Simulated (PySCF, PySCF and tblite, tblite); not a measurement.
# C₄H₉NS: a path driven as rotation about a bond, and NMR exchange

How fast is rotation about a bond in C₄H₉NS (`CCN(C)C=S`), and when do the exchanging lines merge?

Computed with tblite 0.8.0 (tight binding) and PySCF 2.14.0 (DFT, with response routines of our own); each step states its level. Atoms count from 0 throughout.

## (1) The starting structure

15 atoms, charge 0, multiplicity 1; geometry from: force field or distance geometry start.

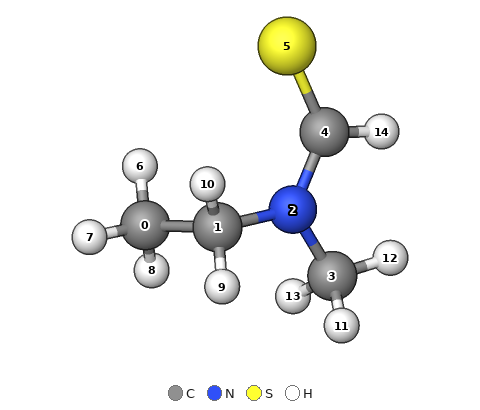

The starting geometry (carbon grey, nitrogen blue, sulfur yellow, hydrogen white), atoms numbered.

## (2) GFN2-xTB relaxation, start minimum

Job settings and geometry (Å):

```
{"job": {"xc": "GFN2-xTB", "basis": "xTB", "kind": "relax"}, "charge": 0, "multiplicity": 1}
C      1.745300    -0.262800     0.456800
C      0.793700     0.224600    -0.649100
N     -0.596000     0.230500    -0.204500
C     -1.323100    -1.023200    -0.287300
C     -1.217000     1.322800     0.411500
S     -0.561300     2.825700     0.714900
H      1.667100     0.375200     1.344600
H      2.778800    -0.235200     0.109500
H      1.506500    -1.288900     0.759700
H      0.876600    -0.431300    -1.513300
H      1.094900     1.220200    -0.963200
H     -1.271300    -1.418400    -1.299500
H     -2.378600    -0.907800     0.007400
H     -0.854400    -1.743900     0.406200
H     -2.265600     1.120600     0.684200
```

Started as:

```
$ OMP_NUM_THREADS=1 python ens_run.py task.json out
```

The driver reads the study from task.json and runs its stages one after another.

The program printed:

```text
step      E/eV     max force
  0    -525.51194    2.393
  1    -525.61947    0.839
  2    -525.64664    0.430
  3    -525.66502    0.322
  4    -525.67355    0.340
  5    -525.68375    0.280
  6    -525.69002    0.219
  7    -525.69659    0.196
  8    -525.69998    0.160
  9    -525.70260    0.140
 10    -525.70508    0.142
 11    -525.70790    0.146
 12    -525.71040    0.122
 13    -525.71220    0.089
 14    -525.71344    0.081
 15    -525.71432    0.067
 16    -525.71478    0.043
 17    -525.71496    0.027
 18    -525.71503    0.022
 19    -525.71509    0.015
 20    -525.71512    0.016
 21    -525.71514    0.011
 22    -525.71516    0.010
 23    -525.71519    0.012
 24    -525.71522    0.017
 25    -525.71525    0.018
 26    -525.71528    0.016
 27    -525.71530    0.016
 28    -525.71534    0.016
 29    -525.71538    0.022
 30    -525.71542    0.020
 31    -525.71545    0.015
 32    -525.71549    0.016
 33    -525.71553    0.021
 34    -525.71558    0.024
 35    -525.71564    0.020
 36    -525.71569    0.019
 37    -525.71573    0.019
 38    -525.71576    0.016
 39    -525.71578    0.012
 40    -525.71580    0.010
 41    -525.71582    0.012
 42    -525.71585    0.015
 43    -525.71588    0.015
 44    -525.71591    0.015
 45    -525.71593    0.016
 46    -525.71597    0.018
 47    -525.71602    0.019
 48    -525.71606    0.017
 49    -525.71609    0.011
 50    -525.71611    0.011
 51    -525.71613    0.013
 52    -525.71615    0.012
 53    -525.71618    0.011
 54    -525.71620    0.010
 55    -525.71621    0.011
 56    -525.71623    0.013
 57    -525.71626    0.016
 58    -525.71629    0.014
 59    -525.71631    0.013
 60    -525.71633    0.011
 61    -525.71635    0.012
 62    -525.71637    0.010
 63    -525.71638    0.008
 64    -525.71639    0.008
 65    -525.71640    0.009
 66    -525.71642    0.008
 67    -525.71643    0.011
 68    -525.71646    0.012
 69    -525.71648    0.013
 70    -525.71650    0.013
 71    -525.71653    0.012
 72    -525.71655    0.013
 73    -525.71657    0.011
 74    -525.71661    0.015
 75    -525.71666    0.016
 76    -525.71670    0.018
 77    -525.71673    0.017
 78    -525.71675    0.015
 79    -525.71678    0.012
 80    -525.71680    0.008
 81    -525.71681    0.005
 82    -525.71681    0.003
 83    -525.71681    0.003
```

The energy fell by 0.205 eV, and the atoms moved 0.10 Å (root mean square).

## (3) Relaxed scan, rotation

Job settings and geometry (Å):

```
{"job": {"xc": "GFN2-xTB", "basis": "xTB", "coordinate": [["t", [0, 1, 2, 3], 0.16666666666666666], ["t", [0, 1, 2, 4], 0.16666666666666666], ["t", [9, 1, 2, 3], 0.16666666666666666], ["t", [9, 1, 2, 4], 0.16666666666666666], ["t", [10, 1, 2, 3], 0.16666666666666666], ["t", [10, 1, 2, 4], 0.16666666666666666]], "kind": "drive"}, "charge": 0, "multiplicity": 1}
C      1.722279    -0.228267     0.492309
C      0.768014     0.216164    -0.612525
N     -0.611130     0.201279    -0.172811
C     -1.324280    -1.042507    -0.298587
C     -1.161292     1.281045     0.377740
S     -0.419439     2.720708     0.606969
H      1.629543     0.437279     1.346573
H      2.745795    -0.188699     0.131337
H      1.506022    -1.245129     0.812644
H      0.858717    -0.437479    -1.483821
H      1.008137     1.242011    -0.904641
H     -1.389996    -1.334423    -1.350280
H     -2.330950    -0.939909     0.101549
H     -0.808403    -1.835326     0.248403
H     -2.197430     1.161242     0.683230
```

The program printed:

```text
point  coordinate     E/eV
  0     17.400     -525.70506
  1     32.400     -525.69103
  2     47.300     -525.66754
  3     62.300     -525.64095
  4     77.400     -525.61834
  5     92.500     -525.60790
  6    107.800     -525.62264
  7    122.800     -525.64927
```

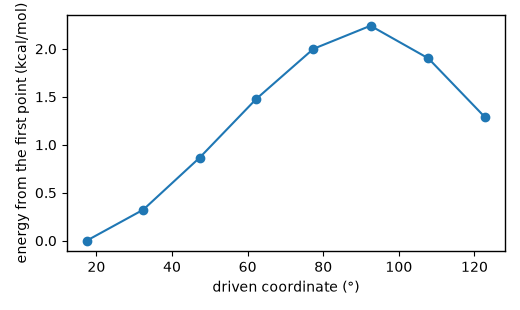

Energy along the scan.

## (4) Nudged elastic band, leg 1

The job, as its differences from that of step 3:

```diff
@@ -1,2 +1,2 @@
-{"job": {"xc": "GFN2-xTB", "basis": "xTB", "coordinate": [["t", [0, 1, 2, 3], 0.16666666666666666], ["t", [0, 1, 2, 4], 0.16666666666666666], ["t", [9, 1, 2, 3], 0.16666666666666666], ["t", [9, 1, 2, 4], 0.16666666666666666], ["t", [10, 1, 2, 3], 0.16666666666666666], ["t", [10, 1, 2, 4], 0.16666666666666666]], "kind": "drive"}, "charge": 0, "multiplicity": 1}
+{"job": {"xc": "GFN2-xTB", "basis": "xTB", "kind": "neb"}, "charge": 0, "multiplicity": 1}
 C      1.722279    -0.228267     0.492309
```

The program printed:

```text
image   E - E0 / eV
  0       0.0000
  1       0.0290
  2       0.0586
  3       0.1020
  4       0.0899
  5       0.0287
  6      -0.0000
```

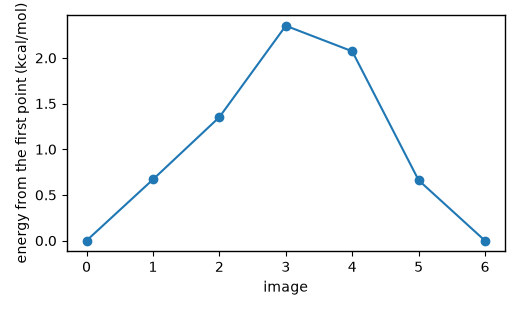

Energy along the band.

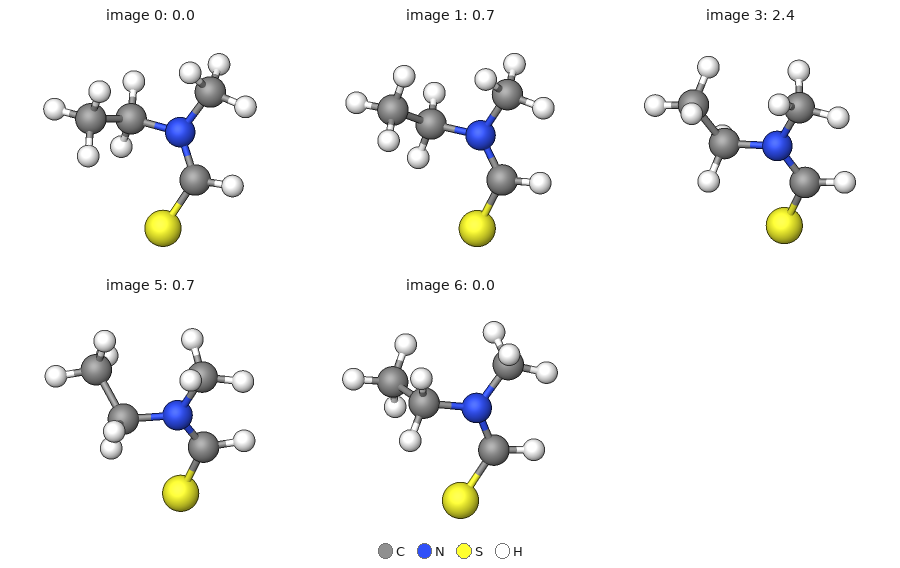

Images along the band, with energies in kcal/mol.

## (5) Saddle search, leg 1

Job settings and geometry (Å):

```
{"job": {"xc": "GFN2-xTB", "basis": "xTB", "kind": "saddle"}, "charge": 0, "multiplicity": 1}
C      1.690838    -0.664963     0.130151
C      0.821104     0.532117    -0.210600
N     -0.606420     0.326388    -0.019711
C     -1.137245    -0.991526     0.216405
C     -1.407947     1.378854    -0.168095
S     -0.906828     2.895100    -0.524152
H      1.622811    -0.923354     1.184763
H      2.724330    -0.410162    -0.086414
H      1.425176    -1.532564    -0.466818
H      0.985143     0.822856    -1.256258
H      1.107799     1.393379     0.404041
H     -0.969078    -1.642658    -0.646350
H     -2.208066    -0.919326     0.394705
H     -0.672846    -1.442731     1.093514
H     -2.468772     1.178589    -0.045182
```

The program printed:

```text
step      E/eV     max force
  0    -525.61482   0.0427
  1    -525.61319   0.0857
  2    -525.61521   0.0235
  3    -525.61452   0.0483
  4    -525.61510   0.0176
  5    -525.61477   0.0168
  6    -525.61385   0.0212
  7    -525.61300   0.0202
  8    -525.61235   0.0383
  9    -525.61230   0.0374
 10    -525.61243   0.0082
 11    -525.61243   0.0010
lowest wavenumbers (cm-1): -81.5 110.8 181.3 190.9 281.4 317.7
```

Point group Cs; 1 imaginary mode, 82i cm⁻¹, carried by C1, C0, H10, H9. Steps downhill from it reached both ends.

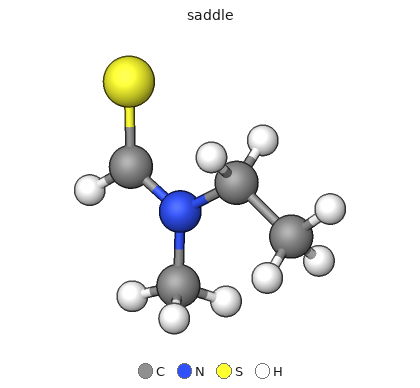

The saddle point.

## (6) Shieldings, start: B3LYP/pcSseg-1

Job settings and geometry (Å):

```
{"job": {"kind": "nmr", "xc": "B3LYP", "basis": "pcSseg-1", "pop": false}, "charge": 0, "multiplicity": 1}
C      1.722279    -0.228267     0.492309
C      0.768014     0.216164    -0.612525
N     -0.611130     0.201279    -0.172811
C     -1.324280    -1.042507    -0.298587
C     -1.161292     1.281045     0.377740
S     -0.419439     2.720708     0.606969
H      1.629543     0.437279     1.346573
H      2.745795    -0.188699     0.131337
H      1.506022    -1.245129     0.812644
H      0.858717    -0.437479    -1.483821
H      1.008137     1.242011    -0.904641
H     -1.389996    -1.334423    -1.350280
H     -2.330950    -0.939909     0.101549
H     -0.808403    -1.835326     0.248403
H     -2.197430     1.161242     0.683230
```

The program printed:

```text
coarse grid: 12616 points
cycle   1  E = -610.6544563784  dE =  6.597e-01  |g| = 4.492e-01  |ddm| = 3.357e+00
cycle   2  E = -610.5188390577  dE =  1.356e-01  |g| = 8.470e-01  |ddm| = 1.621e+00
cycle   3  E = -610.7105001918  dE = -1.917e-01  |g| = 1.821e-01  |ddm| = 1.120e+00
cycle   4  E = -610.7186210065  dE = -8.121e-03  |g| = 4.549e-02  |ddm| = 2.122e-01
cycle   5  E = -610.7191247315  dE = -5.037e-04  |g| = 1.429e-02  |ddm| = 5.875e-02
cycle   6  E = -610.7191706753  dE = -4.594e-05  |g| = 5.246e-03  |ddm| = 1.599e-02
cycle   7  E = -610.7191764183  dE = -5.743e-06  |g| = 1.282e-03  |ddm| = 4.745e-03
final grid: 115920 points
cycle   8  E = -610.7650187754  dE = -3.586e-05  |g| = 6.831e-03  |ddm| = 2.384e-02
cycle   9  E = -610.7650049400  dE =  1.384e-05  |g| = 9.706e-03  |ddm| = 1.402e-02
cycle  10  E = -610.7650290088  dE = -2.407e-05  |g| = 2.559e-03  |ddm| = 1.150e-02
cycle  11  E = -610.7650307343  dE = -1.726e-06  |g| = 2.435e-04  |ddm| = 2.830e-03
cycle  12  E = -610.7650307455  dE = -1.118e-08  |g| = 8.997e-05  |ddm| = 3.444e-04
cycle  13  E = -610.7650307473  dE = -1.768e-09  |g| = 3.713e-05  |ddm| = 1.192e-04
cycle  14  E = -610.7650307476  dE = -2.675e-10  |g| = 1.088e-05  |ddm| = 3.059e-05
converged SCF energy = -610.7650307476

GIAO shielding tensors (ppm)
atom      isotropic    diamagn.    paramagn.     s11        s22        s33       span
  0 C      171.028     246.915     -75.886    150.150    179.934    183.001     32.851
  1 C      135.898     246.936    -111.038    106.945    137.712    163.038     56.093
  2 N       85.084     331.481    -246.397    -68.512    147.534    176.230    244.741
  3 C      139.318     245.667    -106.349    108.946    127.819    181.187     72.241
  4 C      -13.720     252.402    -266.122   -156.733     16.081     99.492    256.225
  5 S      150.883    1057.745    -906.861   -336.548    101.861    687.337   1023.884
  6 H       30.137      30.487      -0.350     24.735     30.684     34.991     10.257
  7 H       31.060      29.003       2.057     26.905     27.773     38.502     11.597
  8 H       30.816      31.101      -0.285     25.947     30.074     36.427     10.480
  9 H       29.279      31.824      -2.545     24.354     28.883     34.599     10.244
 10 H       26.436      30.643      -4.207     21.936     27.444     29.928      7.992
 11 H       28.790      29.727      -0.937     24.911     26.401     35.058     10.147
 12 H       28.630      30.307      -1.677     25.169     27.498     33.223      8.054
 13 H       28.491      30.871      -2.379     23.865     27.572     34.037     10.172
 14 H       22.685      30.138      -7.453     18.374     20.280     29.401     11.027
```

It took 20 s on 1 thread of Intel Xeon Platinum 8175M at 2.50GHz, shared host; peak memory 0.74 GiB.

This run: HOMO -5.66 eV, LUMO -0.83 eV; dipole 4.83 D.

(Continued in part 2 of 2.)
